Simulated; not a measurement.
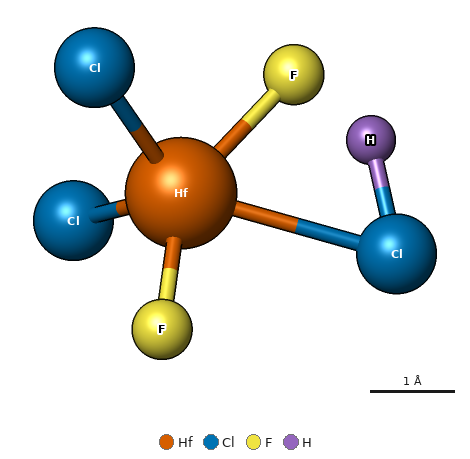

Fig. 1: The structure as given in the input (ball-and-stick view, seen at a tilt). Sticks mark near contacts. Bond lengths as drawn: Cl–H 1.48 Å, Cl–Hf 2.35 to 2.68 Å and F–Hf 1.90 to 2.10 Å.

## Molecular dynamics, with input and output: HfHCl₃F₂ (part 1 of 3)

The run: molecular dynamics of HfHCl₃F₂. Method and program: RHF/def2-SVP.

It belongs to a series of runs on one base structure; here: dynamics from the highest image of the converged band.

### The input
```yaml
crystal:
  periodic: [false, false, false]
  atoms:
    - { symbol: Hf, position_ang: [0.221721, -0.326452, -0.055476] }
    - { symbol: Cl, position_ang: [-0.087077, -0.054467, 2.593603] }
    - { symbol: Cl, position_ang: [2.113717, 0.191814, -1.364157] }
    - { symbol: F, position_ang: [-0.711773, 1.325857, -0.142758] }
    - { symbol: Cl, position_ang: [-1.225834, -1.816397, -1.162269] }
    - { symbol: F, position_ang: [1.229655, -1.710668, 1.156559] }
    - { symbol: H, position_ang: [0.775089, -1.176388, 2.157198] }
basis:
  gaussian: { orbitals: def2-SVP }
hamiltonian:
  xc: hf
md:
  timestep: 0.5
  n_steps: 200
  ensemble: nve
  temperature: 100.0
  initial_velocities: maxwell_boltzmann
  seed: 4862
```

Hardware: 2 threads of Intel Xeon (Sapphire Rapids), 32 GiB of memory available, shared host.

Run as:
```bash
dft run input.yaml --threads 2 --pin off --max-ram 3072MiB --backend cpu --events-out ev --progress --plain --runs-dir out
```

### What the program printed
```
Engine: dft, x86_64-unknown-linux-gnu
Functional definition: HF
  exchange = exact_x
  correlation = 0
1190 factors; integrals over basis functions are off by at most 3.9e-4 eV
mean field evaluation 1: about -44218.4407 eV, gradient 4.5e1 eV
mean field evaluation 2: about -44218.5549 eV, gradient 4.5e1 eV
mean field evaluation 4: about -44222.8493 eV, gradient 2.2e0 eV
mean field evaluation 8: about -44222.8857 eV, gradient 2.2e-1 eV
mean field -44222.88597581 eV, -1625.1610842623 hartree, gradient 2.4e-5 eV, S^2 0.000000; 0 other end points of the search recorded, 0 dependent functions left out
the calculation of the forces begins
reference -44222.88597581 eV, -1625.1610842623 hartree; 41, 41 occupied and 78, 78 virtual orbitals, 1190 factors
md step     0: t =     0.00 fs  T =   100.0 K  F+E_penalty+E_count = -44222.88597581 eV  E_kin = 0.064630 eV  conserved = -44222.82134581 eV  (41 SCF iters)
these checks for a lower state are left out or cut short: starts, cluster_reference, orbital_swaps, neighbouring_geometries, increment
1190 factors; integrals over basis functions are off by at most 3.9e-4 eV
mean field evaluation 16: about -44222.6787 eV, gradient 1.5e0 eV
mean field -44222.88584400 eV, -1625.1610794183 hartree, gradient 4.7e-5 eV, S^2 0.000000; 0 other end points of the search recorded, 0 dependent functions left out
the calculation of the forces begins
reference -44222.88584400 eV, -1625.1610794183 hartree; 41, 41 occupied and 78, 78 virtual orbitals, 1190 factors
md step     1: t =     0.50 fs  T =    99.8 K  F+E_penalty+E_count = -44222.88584400 eV  E_kin = 0.064496 eV  conserved = -44222.82134766 eV  (29 SCF iters)
[... from here on the SCF iterations and repeated set-up lines of each step are left out, up to the last step ...]
md step     2: t =     1.00 fs  T =    99.7 K  F+E_penalty+E_count = -44222.88579309 eV  E_kin = 0.064444 eV  conserved = -44222.82134867 eV  (29 SCF iters)
md step     3: t =     1.50 fs  T =    99.7 K  F+E_penalty+E_count = -44222.88581166 eV  E_kin = 0.064463 eV  conserved = -44222.82134901 eV  (29 SCF iters)
md step     4: t =     2.00 fs  T =    99.9 K  F+E_penalty+E_count = -44222.88590108 eV  E_kin = 0.064553 eV  conserved = -44222.82134850 eV  (29 SCF iters)
md step     5: t =     2.50 fs  T =   100.2 K  F+E_penalty+E_count = -44222.88607535 eV  E_kin = 0.064728 eV  conserved = -44222.82134730 eV  (29 SCF iters)
md step     6: t =     3.00 fs  T =   100.6 K  F+E_penalty+E_count = -44222.88635964 eV  E_kin = 0.065014 eV  conserved = -44222.82134557 eV  (29 SCF iters)
md step     7: t =     3.50 fs  T =   101.3 K  F+E_penalty+E_count = -44222.88678914 eV  E_kin = 0.065446 eV  conserved = -44222.82134363 eV  (29 SCF iters)
md step     8: t =     4.00 fs  T =   102.2 K  F+E_penalty+E_count = -44222.88740649 eV  E_kin = 0.066065 eV  conserved = -44222.82134114 eV  (29 SCF iters)
md step     9: t =     4.50 fs  T =   103.5 K  F+E_penalty+E_count = -44222.88826133 eV  E_kin = 0.066923 eV  conserved = -44222.82133861 eV  (29 SCF iters)
md step    10: t =     5.00 fs  T =   105.3 K  F+E_penalty+E_count = -44222.88940662 eV  E_kin = 0.068071 eV  conserved = -44222.82133597 eV  (29 SCF iters)
md step    11: t =     5.50 fs  T =   107.6 K  F+E_penalty+E_count = -44222.89089724 eV  E_kin = 0.069564 eV  conserved = -44222.82133350 eV  (29 SCF iters)
md step    12: t =     6.00 fs  T =   110.6 K  F+E_penalty+E_count = -44222.89278689 eV  E_kin = 0.071456 eV  conserved = -44222.82133136 eV  (29 SCF iters)
md step    13: t =     6.50 fs  T =   114.2 K  F+E_penalty+E_count = -44222.89512586 eV  E_kin = 0.073796 eV  conserved = -44222.82132968 eV  (39 SCF iters)
md step    14: t =     7.00 fs  T =   118.6 K  F+E_penalty+E_count = -44222.89795877 eV  E_kin = 0.076630 eV  conserved = -44222.82132855 eV  (39 SCF iters)
md step    15: t =     7.50 fs  T =   123.8 K  F+E_penalty+E_count = -44222.90132299 eV  E_kin = 0.079995 eV  conserved = -44222.82132805 eV  (39 SCF iters)
md step    16: t =     8.00 fs  T =   129.8 K  F+E_penalty+E_count = -44222.90524771 eV  E_kin = 0.083920 eV  conserved = -44222.82132814 eV  (40 SCF iters)
md step    17: t =     8.50 fs  T =   136.8 K  F+E_penalty+E_count = -44222.90975417 eV  E_kin = 0.088425 eV  conserved = -44222.82132872 eV  (40 SCF iters)
md step    18: t =     9.00 fs  T =   144.7 K  F+E_penalty+E_count = -44222.91485694 eV  E_kin = 0.093527 eV  conserved = -44222.82132959 eV  (39 SCF iters)
md step    19: t =     9.50 fs  T =   153.5 K  F+E_penalty+E_count = -44222.92056614 eV  E_kin = 0.099236 eV  conserved = -44222.82133051 eV  (39 SCF iters)
md step    20: t =    10.00 fs  T =   163.3 K  F+E_penalty+E_count = -44222.92689015 eV  E_kin = 0.105559 eV  conserved = -44222.82133129 eV  (39 SCF iters)
md step    21: t =    10.50 fs  T =   174.1 K  F+E_penalty+E_count = -44222.93383774 eV  E_kin = 0.112506 eV  conserved = -44222.82133185 eV  (39 SCF iters)
md step    22: t =    11.00 fs  T =   185.8 K  F+E_penalty+E_count = -44222.94141841 eV  E_kin = 0.120086 eV  conserved = -44222.82133241 eV  (40 SCF iters)
md step    23: t =    11.50 fs  T =   198.5 K  F+E_penalty+E_count = -44222.94963936 eV  E_kin = 0.128306 eV  conserved = -44222.82133309 eV  (41 SCF iters)
md step    24: t =    12.00 fs  T =   212.2 K  F+E_penalty+E_count = -44222.95850012 eV  E_kin = 0.137165 eV  conserved = -44222.82133466 eV  (40 SCF iters)
md step    25: t =    12.50 fs  T =   226.9 K  F+E_penalty+E_count = -44222.96798290 eV  E_kin = 0.146645 eV  conserved = -44222.82133755 eV  (40 SCF iters)
md step    26: t =    13.00 fs  T =   242.5 K  F+E_penalty+E_count = -44222.97804404 eV  E_kin = 0.156701 eV  conserved = -44222.82134261 eV  (40 SCF iters)
md step    27: t =    13.50 fs  T =   258.8 K  F+E_penalty+E_count = -44222.98860645 eV  E_kin = 0.167257 eV  conserved = -44222.82134983 eV  (39 SCF iters)
md step    28: t =    14.00 fs  T =   275.7 K  F+E_penalty+E_count = -44222.99955995 eV  E_kin = 0.178201 eV  conserved = -44222.82135874 eV  (40 SCF iters)
md step    29: t =    14.50 fs  T =   293.1 K  F+E_penalty+E_count = -44223.01076984 eV  E_kin = 0.189401 eV  conserved = -44222.82136838 eV  (40 SCF iters)
md step    30: t =    15.00 fs  T =   310.6 K  F+E_penalty+E_count = -44223.02209391 eV  E_kin = 0.200716 eV  conserved = -44222.82137754 eV  (39 SCF iters)
md step    31: t =    15.50 fs  T =   328.1 K  F+E_penalty+E_count = -44223.03340395 eV  E_kin = 0.212019 eV  conserved = -44222.82138451 eV  (39 SCF iters)
md step    32: t =    16.00 fs  T =   345.4 K  F+E_penalty+E_count = -44223.04460821 eV  E_kin = 0.223220 eV  conserved = -44222.82138851 eV  (40 SCF iters)
md step    33: t =    16.50 fs  T =   362.5 K  F+E_penalty+E_count = -44223.05566489 eV  E_kin = 0.234276 eV  conserved = -44222.82138935 eV  (39 SCF iters)
md step    34: t =    17.00 fs  T =   379.4 K  F+E_penalty+E_count = -44223.06658443 eV  E_kin = 0.245197 eV  conserved = -44222.82138772 eV  (39 SCF iters)
md step    35: t =    17.50 fs  T =   396.2 K  F+E_penalty+E_count = -44223.07741779 eV  E_kin = 0.256033 eV  conserved = -44222.82138509 eV  (40 SCF iters)
md step    36: t =    18.00 fs  T =   412.9 K  F+E_penalty+E_count = -44223.08823267 eV  E_kin = 0.266849 eV  conserved = -44222.82138324 eV  (39 SCF iters)
md step    37: t =    18.50 fs  T =   429.7 K  F+E_penalty+E_count = -44223.09908359 eV  E_kin = 0.277700 eV  conserved = -44222.82138376 eV  (39 SCF iters)
md step    38: t =    19.00 fs  T =   446.5 K  F+E_penalty+E_count = -44223.10998356 eV  E_kin = 0.288596 eV  conserved = -44222.82138788 eV  (39 SCF iters)
md step    39: t =    19.50 fs  T =   463.4 K  F+E_penalty+E_count = -44223.12088414 eV  E_kin = 0.299488 eV  conserved = -44222.82139590 eV  (39 SCF iters)
md step    40: t =    20.00 fs  T =   480.1 K  F+E_penalty+E_count = -44223.13167053 eV  E_kin = 0.310264 eV  conserved = -44222.82140696 eV  (39 SCF iters)
md step    41: t =    20.50 fs  T =   496.3 K  F+E_penalty+E_count = -44223.14217373 eV  E_kin = 0.320754 eV  conserved = -44222.82141937 eV  (39 SCF iters)
md step    42: t =    21.00 fs  T =   511.8 K  F+E_penalty+E_count = -44223.15219730 eV  E_kin = 0.330766 eV  conserved = -44222.82143087 eV  (39 SCF iters)
md step    43: t =    21.50 fs  T =   526.2 K  F+E_penalty+E_count = -44223.16158643 eV  E_kin = 0.340113 eV  conserved = -44222.82147333 eV  (39 SCF iters)
md step    44: t =    22.00 fs  T =   539.5 K  F+E_penalty+E_count = -44223.17012478 eV  E_kin = 0.348647 eV  conserved = -44222.82147772 eV  (39 SCF iters)
md step    45: t =    22.50 fs  T =   551.3 K  F+E_penalty+E_count = -44223.17775883 eV  E_kin = 0.356281 eV  conserved = -44222.82147813 eV  (38 SCF iters)
md step    46: t =    23.00 fs  T =   561.6 K  F+E_penalty+E_count = -44223.18446385 eV  E_kin = 0.362988 eV  conserved = -44222.82147578 eV  (39 SCF iters)
md step    47: t =    23.50 fs  T =   570.6 K  F+E_penalty+E_count = -44223.19025998 eV  E_kin = 0.368787 eV  conserved = -44222.82147291 eV  (39 SCF iters)
md step    48: t =    24.00 fs  T =   578.2 K  F+E_penalty+E_count = -44223.19518131 eV  E_kin = 0.373710 eV  conserved = -44222.82147162 eV  (38 SCF iters)
md step    49: t =    24.50 fs  T =   584.5 K  F+E_penalty+E_count = -44223.19924548 eV  E_kin = 0.377772 eV  conserved = -44222.82147317 eV  (38 SCF iters)
md step    50: t =    25.00 fs  T =   589.4 K  F+E_penalty+E_count = -44223.20243612 eV  E_kin = 0.380959 eV  conserved = -44222.82147731 eV  (38 SCF iters)
md step    51: t =    25.50 fs  T =   593.0 K  F+E_penalty+E_count = -44223.20470639 eV  E_kin = 0.383224 eV  conserved = -44222.82148247 eV  (38 SCF iters)
md step    52: t =    26.00 fs  T =   594.9 K  F+E_penalty+E_count = -44223.20600178 eV  E_kin = 0.384515 eV  conserved = -44222.82148630 eV  (39 SCF iters)
md step    53: t =    26.50 fs  T =   595.4 K  F+E_penalty+E_count = -44223.20629320 eV  E_kin = 0.384806 eV  conserved = -44222.82148681 eV  (38 SCF iters)
md step    54: t =    27.00 fs  T =   594.3 K  F+E_penalty+E_count = -44223.20560576 eV  E_kin = 0.384123 eV  conserved = -44222.82148290 eV  (38 SCF iters)
md step    55: t =    27.50 fs  T =   591.9 K  F+E_penalty+E_count = -44223.20406863 eV  E_kin = 0.382558 eV  conserved = -44222.82151039 eV  (38 SCF iters)
md step    56: t =    28.00 fs  T =   588.4 K  F+E_penalty+E_count = -44223.20176437 eV  E_kin = 0.380264 eV  conserved = -44222.82149993 eV  (39 SCF iters)
md step    57: t =    28.50 fs  T =   584.0 K  F+E_penalty+E_count = -44223.19891563 eV  E_kin = 0.377426 eV  conserved = -44222.82148922 eV  (38 SCF iters)
md step    58: t =    29.00 fs  T =   579.0 K  F+E_penalty+E_count = -44223.19570756 eV  E_kin = 0.374227 eV  conserved = -44222.82148046 eV  (38 SCF iters)
md step    59: t =    29.50 fs  T =   573.7 K  F+E_penalty+E_count = -44223.19228655 eV  E_kin = 0.370811 eV  conserved = -44222.82147536 eV  (39 SCF iters)
md step    60: t =    30.00 fs  T =   568.3 K  F+E_penalty+E_count = -44223.18873464 eV  E_kin = 0.367260 eV  conserved = -44222.82147440 eV  (39 SCF iters)
md step    61: t =    30.50 fs  T =   562.6 K  F+E_penalty+E_count = -44223.18506276 eV  E_kin = 0.363586 eV  conserved = -44222.82147674 eV  (39 SCF iters)
md step    62: t =    31.00 fs  T =   556.6 K  F+E_penalty+E_count = -44223.18122497 eV  E_kin = 0.359745 eV  conserved = -44222.82148042 eV  (39 SCF iters)
md step    63: t =    31.50 fs  T =   550.3 K  F+E_penalty+E_count = -44223.17715107 eV  E_kin = 0.355668 eV  conserved = -44222.82148294 eV  (38 SCF iters)
md step    64: t =    32.00 fs  T =   543.6 K  F+E_penalty+E_count = -44223.17278872 eV  E_kin = 0.351307 eV  conserved = -44222.82148161 eV  (39 SCF iters)
md step    65: t =    32.50 fs  T =   536.4 K  F+E_penalty+E_count = -44223.16814505 eV  E_kin = 0.346670 eV  conserved = -44222.82147498 eV  (39 SCF iters)
md step    66: t =    33.00 fs  T =   528.9 K  F+E_penalty+E_count = -44223.16331224 eV  E_kin = 0.341849 eV  conserved = -44222.82146293 eV  (39 SCF iters)
md step    67: t =    33.50 fs  T =   521.5 K  F+E_penalty+E_count = -44223.15843654 eV  E_kin = 0.337023 eV  conserved = -44222.82141396 eV  (39 SCF iters)
md step    68: t =    34.00 fs  T =   514.4 K  F+E_penalty+E_count = -44223.15382397 eV  E_kin = 0.332426 eV  conserved = -44222.82139747 eV  (38 SCF iters)
md step    69: t =    34.50 fs  T =   508.0 K  F+E_penalty+E_count = -44223.14969411 eV  E_kin = 0.328310 eV  conserved = -44222.82138375 eV  (38 SCF iters)
md step    70: t =    35.00 fs  T =   502.7 K  F+E_penalty+E_count = -44223.14626037 eV  E_kin = 0.324885 eV  conserved = -44222.82137529 eV  (38 SCF iters)
md step    71: t =    35.50 fs  T =   498.7 K  F+E_penalty+E_count = -44223.14365660 eV  E_kin = 0.322284 eV  conserved = -44222.82137283 eV  (38 SCF iters)
md step    72: t =    36.00 fs  T =   496.0 K  F+E_penalty+E_count = -44223.14192375 eV  E_kin = 0.320549 eV  conserved = -44222.82137470 eV  (39 SCF iters)
md step    73: t =    36.50 fs  T =   494.6 K  F+E_penalty+E_count = -44223.14102991 eV  E_kin = 0.319651 eV  conserved = -44222.82137884 eV  (39 SCF iters)
md step    74: t =    37.00 fs  T =   494.4 K  F+E_penalty+E_count = -44223.14090972 eV  E_kin = 0.319527 eV  conserved = -44222.82138223 eV  (39 SCF iters)
md step    75: t =    37.50 fs  T =   495.3 K  F+E_penalty+E_count = -44223.14151192 eV  E_kin = 0.320130 eV  conserved = -44222.82138234 eV  (39 SCF iters)
md step    76: t =    38.00 fs  T =   497.4 K  F+E_penalty+E_count = -44223.14283515 eV  E_kin = 0.321457 eV  conserved = -44222.82137833 eV  (39 SCF iters)
md step    77: t =    38.50 fs  T =   500.6 K  F+E_penalty+E_count = -44223.14494006 eV  E_kin = 0.323569 eV  conserved = -44222.82137139 eV  (40 SCF iters)
md step    78: t =    39.00 fs  T =   505.3 K  F+E_penalty+E_count = -44223.14793447 eV  E_kin = 0.326571 eV  conserved = -44222.82136350 eV  (39 SCF iters)
md step    79: t =    39.50 fs  T =   511.5 K  F+E_penalty+E_count = -44223.15194055 eV  E_kin = 0.330583 eV  conserved = -44222.82135731 eV  (40 SCF iters)
md step    80: t =    40.00 fs  T =   519.4 K  F+E_penalty+E_count = -44223.15705370 eV  E_kin = 0.335699 eV  conserved = -44222.82135507 eV  (40 SCF iters)
md step    81: t =    40.50 fs  T =   529.1 K  F+E_penalty+E_count = -44223.16330721 eV  E_kin = 0.341949 eV  conserved = -44222.82135824 eV  (40 SCF iters)
md step    82: t =    41.00 fs  T =   540.4 K  F+E_penalty+E_count = -44223.17065162 eV  E_kin = 0.349285 eV  conserved = -44222.82136632 eV  (39 SCF iters)
md step    83: t =    41.50 fs  T =   553.3 K  F+E_penalty+E_count = -44223.17895739 eV  E_kin = 0.357579 eV  conserved = -44222.82137810 eV  (39 SCF iters)
md step    84: t =    42.00 fs  T =   567.3 K  F+E_penalty+E_count = -44223.18803629 eV  E_kin = 0.366645 eV  conserved = -44222.82139121 eV  (39 SCF iters)
md step    85: t =    42.50 fs  T =   582.2 K  F+E_penalty+E_count = -44223.19767863 eV  E_kin = 0.376276 eV  conserved = -44222.82140304 eV  (63 SCF iters)
md step    86: t =    43.00 fs  T =   597.7 K  F+E_penalty+E_count = -44223.20769422 eV  E_kin = 0.386283 eV  conserved = -44222.82141151 eV  (40 SCF iters)
md step    87: t =    43.50 fs  T =   613.5 K  F+E_penalty+E_count = -44223.21794468 eV  E_kin = 0.396529 eV  conserved = -44222.82141591 eV  (40 SCF iters)
md step    88: t =    44.00 fs  T =   629.6 K  F+E_penalty+E_count = -44223.22835534 eV  E_kin = 0.406938 eV  conserved = -44222.82141687 eV  (40 SCF iters)
md step    89: t =    44.50 fs  T =   646.0 K  F+E_penalty+E_count = -44223.23890264 eV  E_kin = 0.417486 eV  conserved = -44222.82141656 eV  (39 SCF iters)
md step    90: t =    45.00 fs  T =   662.5 K  F+E_penalty+E_count = -44223.24957981 eV  E_kin = 0.428162 eV  conserved = -44222.82141826 eV  (39 SCF iters)
```

Time and hardware: the run behind this (7 atoms in its input) needed 7.9 min of wall time on 2 threads of Intel Xeon Platinum 8488C (Sapphire Rapids). The machine was shared with other jobs. The program was a development build.
